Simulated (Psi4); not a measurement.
# Run report: AlHClO, single-point calculation

The run: single-point calculation of AlHClO, multiplicity 2. Method and program: M06-L/def2-TZVPP, UKS (Psi4 1.11).

The geometry comes from this level: PBE0-D4/def2-TZVP.

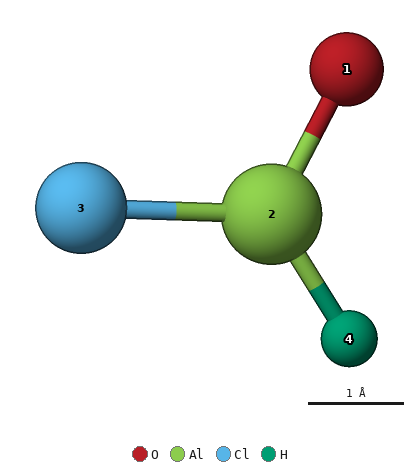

*The structure as given in the input (ball-and-stick view, seen at an oblique angle; atoms are numbered from 1 in the order of the input). Sticks mark near contacts.*

### Input (input.inp)
```
memory 1.6 GB

molecule {
  0 2
  O      0.290600    -1.035900     1.350600
  Al     0.118400     0.049000     0.015600
  Cl    -1.573200    -0.210600    -1.168800
  H      1.219700     1.137300    -0.217800
  symmetry c1
}

set globals {
  basis def2-TZVPP
  reference uks
  puream true
  scf_type pk
  dft_radial_points 99
  dft_spherical_points 590
  maxiter 150
}

energy("m06-l")
```

Run on 1 thread of Intel Xeon @ 2.90GHz (Ice Lake), 16 GiB of memory available, shared host.

Launch command:
```bash
psi4 input.inp input.out -n 1
```

### Output
```
Psi4 1.11 release

   => Loading Basis Set <=

    Name: DEF2-TZVPP
    Role: ORBITAL
    Keyword: BASIS

         ---------------------------------------------------------
                                   SCF
                              UKS Reference
                        1 Threads,   1525 MiB Core
         ---------------------------------------------------------

  ==> Geometry <==

    Molecular point group: c1
    Full point group: C1

    Geometry (in Angstrom), charge = 0, multiplicity = 2:

       Center              X                  Y                   Z               Mass
    ------------   -----------------  -----------------  -----------------  -----------------
         O            0.872477095873    -0.764026327642     1.592103476960    15.994914619570
         AL           0.700277095873     0.320873672358     0.257103476960    26.981538530000
         CL          -0.991322904127     0.061273672358    -0.927296523040    34.968852682000
         H            1.801577095873     1.409173672358     0.023703476960     1.007825032230

  Running in c1 symmetry.

  Rotational constants: A =      0.84195  B =      0.13001  C =      0.11262 [cm^-1]
  Rotational constants: A =  25241.04701  B =   3897.57689  C =   3376.23773 [MHz]
  Nuclear repulsion =  118.890581239465817

  Charge       = 0
  Multiplicity = 2
  Electrons    = 39
  Nalpha       = 20
  Nbeta        = 19

  ==> Algorithm <==

  SCF Algorithm Type is PK.
  DIIS enabled.
  MOM disabled.
  Fractional occupation disabled.
  Guess Type is SAD.
  Energy threshold   = 1.00e-06
  Density threshold  = 1.00e-06
  Integral threshold = 1.00e-12

  ==> Primary Basis <==

  Basis Set: DEF2-TZVPP
    Blend: DEF2-TZVPP
    Number of shells: 45
    Number of basis functions: 129
    Number of Cartesian functions: 147
    Spherical Harmonics?: true
    Max angular momentum: 3

  ==> DFT Potential <==

   => LibXC <=

    Version 7.1.2

   => Composite Functional: M06-L <=

    M06-L Meta-GGA XC Functional

    Deriv               =              1
    GGA                 =           TRUE
    Meta                =           TRUE

    Exchange Hybrid     =          FALSE
    MP2 Hybrid          =          FALSE

   => Exchange Functionals <=

    1.0000   XC_MGGA_X_M06_L

   => Correlation Functionals <=

    1.0000   XC_MGGA_C_M06_L

   => LibXC Density Thresholds  <==

    XC_MGGA_C_M06_L:  1.00E-12
    XC_MGGA_X_M06_L:  1.00E-15

   => Molecular Quadrature <=

    Radial Scheme          =       TREUTLER
    Pruning Scheme         =           NONE
    Nuclear Scheme         =       TREUTLER

    Blocking Scheme        =         OCTREE
    BS radius alpha        =              1
    Pruning alpha          =              1
    Radial Points          =             99
    Spherical Points       =            590
    Total Points           =         223292
    Total Blocks           =           1695
    Max Points             =            256
    Max Functions          =            126
    Weights Tolerance      =       1.00E-15

  ==> Integral Setup <==

  Using in-core PK algorithm.
   Calculation information:
      Number of atoms:                   4
      Number of AO shells:              45
      Number of primitives:             82
      Number of atomic orbitals:       147
      Number of basis functions:       129

      Integral cutoff                 1.00e-12
      Number of threads:                 1

  Performing in-core PK
  Using 70316610 doubles for integral storage.
  We computed 445138 shell quartets total.
  Whereas there are 536130 unique shell quartets.

  ==> DiskJK: Disk-Based J/K Matrices <==

    J tasked:                  Yes
    K tasked:                   No
    wK tasked:                  No
    Memory [MiB]:             1029
    Schwarz Cutoff:          1E-12

  Cached 7.7% of DFT collocation blocks in 0.110 [GiB].

  Minimum eigenvalue in the overlap matrix is 5.3647112795E-03.
  Reciprocal condition number of the overlap matrix is 1.2324277918E-03.
    Using symmetric orthogonalization.

  ==> Pre-Iterations <==

  SCF Guess: Superposition of Atomic Densities via on-the-fly atomic UHF (no occupation information).

   -------------------------
    Irrep   Nso     Nmo
   -------------------------
     A        129     129
   -------------------------
    Total     129     129
   -------------------------

  ==> Iterations <==

                        Total Energy        Delta E     RMS |[F,P]|

   @UKS iter SAD:  -777.90720511744144   -7.77907e+02   0.00000e+00
   @UKS iter   1:  -777.85595051619384    5.12546e-02   8.26832e-03 DIIS/ADIIS
   @UKS iter   2:  -769.23875444105602    8.61720e+00   1.92953e-02 DIIS/ADIIS
   @UKS iter   3:  -778.34929523209451   -9.11054e+00   2.91600e-03 DIIS/ADIIS
   @UKS iter   4:  -778.35842783719431   -9.13261e-03   4.08599e-03 DIIS/ADIIS
   @UKS iter   5:  -778.49265452001043   -1.34227e-01   1.47825e-03 DIIS/ADIIS
   @UKS iter   6:  -778.50505518200453   -1.24007e-02   1.04108e-03 DIIS/ADIIS
   @UKS iter   7:  -778.51339496073501   -8.33978e-03   3.67751e-04 DIIS/ADIIS
   @UKS iter   8:  -778.51461326342167   -1.21830e-03   1.15631e-04 DIIS/ADIIS
   @UKS iter   9:  -778.51472913270072   -1.15869e-04   1.76430e-05 DIIS
   @UKS iter  10:  -778.51473320676212   -4.07406e-06   7.85337e-06 DIIS
   @UKS iter  11:  -778.51473459567489   -1.38891e-06   4.46324e-06 DIIS
   @UKS iter  12:  -778.51473515833175   -5.62657e-07   2.54560e-06 DIIS
   @UKS iter  13:  -778.51473537445588   -2.16124e-07   8.19783e-07 DIIS
  Energy and wave function converged.

  ==> Post-Iterations <==

   Electrons on quadrature grid:
      Nalpha   =   20.0000008227 ; deviation = 8.227e-07
      Nbeta    =   19.0000004139 ; deviation = 4.139e-07
      Ntotal   =   39.0000012366 ; deviation = 1.237e-06

   @Spin Contamination Metric:   6.723347340E-03
   @S^2 Expected:                7.500000000E-01
   @S^2 Observed:                7.567233473E-01
   @S   Expected:                5.000000000E-01
   @S   Observed:                5.000000000E-01

    Orbital Energies [Eh]
    ---------------------

    Alpha Occupied:

       1A   -101.176320     2A    -55.795756     3A    -19.018188
       4A     -9.407544     5A     -7.112167     6A     -7.108526
       7A     -7.107992     8A     -4.137498     9A     -2.647872
      10A     -2.642099    11A     -2.639282    12A     -0.956808
      13A     -0.792202    14A     -0.416236    15A     -0.383155
      16A     -0.352566    17A     -0.329648    18A     -0.328218
      19A     -0.312802    20A     -0.308087

    Alpha Virtual:

      21A     -0.049256    22A     -0.022941    23A      0.031599
      24A      0.104220    25A      0.120588    26A      0.140940
      27A      0.160094    28A      0.171027    29A      0.174995
      30A      0.209962    31A      0.211890    32A      0.239109
      33A      0.321922    34A      0.349653    35A      0.375878
      36A      0.395691    37A      0.398508    38A      0.430323
      39A      0.471729    40A      0.492227    41A      0.502785
      42A      0.515831    43A      0.531375    44A      0.544383
      45A      0.644311    46A      0.665904    47A      0.679098
      48A      0.679541    49A      0.710879    50A      0.740086
      51A      0.764178    52A      0.800485    53A      0.850810
      54A      0.865471    55A      0.889840    56A      0.962574
      57A      0.969806    58A      1.025115    59A      1.078288
      60A      1.135759    61A      1.260918    62A      1.425440
      63A      1.547607    64A      1.579711    65A      1.783298
      66A      1.798198    67A      1.801024    68A      1.884333
      69A      1.898817    70A      1.917247    71A      1.933949
      72A      1.946590    73A      1.973385    74A      2.001754
      75A      2.102867    76A      2.120708    77A      2.140049
      78A      2.192001    79A      2.227243    80A      2.317363
      81A      2.329214    82A      2.387637    83A      2.388264
      84A      2.493774    85A      2.686057    86A      2.739030
      87A      2.795250    88A      2.917261    89A      2.941135
      90A      3.104221    91A      3.143746    92A      3.208003
      93A      3.229663    94A      3.474946    95A      3.491319
      96A      3.596341    97A      3.669364    98A      3.744675
      99A      3.974591   100A      4.058062   101A      4.116243
     102A      4.307934   103A      4.679737   104A      5.190990
     105A      5.200923   106A      5.233020   107A      5.236819
     108A      5.288055   109A      5.293497   110A      5.310652
     111A      6.295758   112A      6.311963   113A      6.613334
     114A      6.662540   115A      6.758305   116A      8.034744
     117A      8.037849   118A      8.135846   119A      8.159702
     120A      8.176734   121A      8.278698   122A      9.254702
     123A      9.592791   124A      9.687957   125A     10.819600
     126A     10.867293   127A     11.203876   128A     24.908644
     129A     43.438146

    Beta Occupied:

       1A   -101.176120     2A    -55.796046     3A    -18.996217
       4A     -9.407418     5A     -7.111823     6A     -7.108393
       7A     -7.107719     8A     -4.137736     9A     -2.648409
      10A     -2.642420    11A     -2.639646    12A     -0.852148
      13A     -0.790836    14A     -0.410176    15A     -0.344308
      16A     -0.327277    17A     -0.323340    18A     -0.300080
      19A     -0.286703

    Beta Virtual:

      20A     -0.201952    21A     -0.048417    22A     -0.020396
      23A      0.032835    24A      0.108878    25A      0.118651
      26A      0.140509    27A      0.157208    28A      0.176145
      29A      0.177129    30A      0.208673    31A      0.211005
      32A      0.239387    33A      0.326599    34A      0.349672
      35A      0.377151    36A      0.393825    37A      0.399599
      38A      0.432475    39A      0.470080    40A      0.494591
      41A      0.503523    42A      0.515894    43A      0.529078
      44A      0.565447    45A      0.656736    46A      0.667620
      47A      0.680104    48A      0.693458    49A      0.711522
      50A      0.738974    51A      0.771227    52A      0.804224
      53A      0.852070    54A      0.870237    55A      0.891085
      56A      0.966281    57A      0.971941    58A      1.026007
      59A      1.082063    60A      1.142682    61A      1.276297
      62A      1.428584    63A      1.597488    64A      1.641161
      65A      1.784950    66A      1.800485    67A      1.803299
      68A      1.901562    69A      1.901573    70A      1.925717
      71A      1.935730    72A      1.950445    73A      1.984308
      74A      2.014859    75A      2.107021    76A      2.121923
      77A      2.147729    78A      2.194237    79A      2.233633
      80A      2.317804    81A      2.332197    82A      2.389531
      83A      2.389633    84A      2.517442    85A      2.661899
      86A      2.741284    87A      2.837966    88A      2.931548
      89A      2.950497    90A      3.107287    91A      3.147228
      92A      3.211330    93A      3.232346    94A      3.480210
      95A      3.496592    96A      3.599378    97A      3.677091
      98A      3.752383    99A      3.980921   100A      4.063174
     101A      4.122059   102A      4.315052   103A      4.688614
     104A      5.261388   105A      5.268559   106A      5.272531
     107A      5.272723   108A      5.292246   109A      5.338669
     110A      5.362993   111A      6.346619   112A      6.436878
     113A      6.594352   114A      6.699669   115A      6.761449
     116A      8.034959   117A      8.038071   118A      8.136154
     119A      8.160038   120A      8.177245   121A      8.279156
     122A      9.254907   123A      9.593324   124A      9.689511
     125A     10.819846   126A     10.867544   127A     11.204668
     128A     24.908663   129A     43.438853

    Final Occupation by Irrep:
              A
    DOCC [    19 ]
    SOCC [     1 ]
    NA   [    20 ]
    NB   [    19 ]

  @UKS Final Energy:  -778.51473537445588

   => Energetics <=

    Nuclear Repulsion Energy =            118.8905812394658170
    One-Electron Energy =               -1314.0538654971535379
    Two-Electron Energy =                 472.5748441729346041
    DFT Exchange-Correlation Energy =     -55.9262952897026722
    Empirical Dispersion Energy =           0.0000000000000000
    VV10 Nonlocal Energy =                  0.0000000000000000
    Total Energy =                       -778.5147353744558814

  UHF NO Occupations:
  HONO-2 :   18  A 1.9987431
  HONO-1 :   19  A 1.9987313
  HONO-0 :   20  A 1.0000000
  LUNO+0 :   21  A 0.0012687
  LUNO+1 :   22  A 0.0012569
  LUNO+2 :   23  A 0.0006408
  LUNO+3 :   24  A 0.0001837

Computation Completed

Properties will be evaluated at   0.000000,   0.000000,   0.000000 [a0]

Properties computed using the SCF density matrix

 Multipole Moments:

 ------------------------------------------------------------------------------------
     Multipole            Electronic (a.u.)      Nuclear  (a.u.)        Total (a.u.)
 ------------------------------------------------------------------------------------

 L = 1.  Multiply by 2.5417464519 to convert [e a0] to [Debye]
 Dipole X            :         -1.6870975            1.9511550            0.2640575
 Dipole Y            :         -0.5399583            0.9637097            0.4237514
 Dipole Z            :         -0.8742517            0.6403065           -0.2339452
 Magnitude           :                                                    0.5513819

 ------------------------------------------------------------------------------------

	total time  =         62 seconds =       1.03 minutes

    Psi4 run time: 0:01:01.54
```

### Results in brief

| quantity | value |
| --- | --- |
| outcome | converged |
| total energy | −778.514735 hartree |
| basis functions | 129 |
| ⟨S²⟩ | 0.757 |
| dipole moment | 1.40 D |
| wall time | 63 s |
| peak memory | 0.87 GiB |
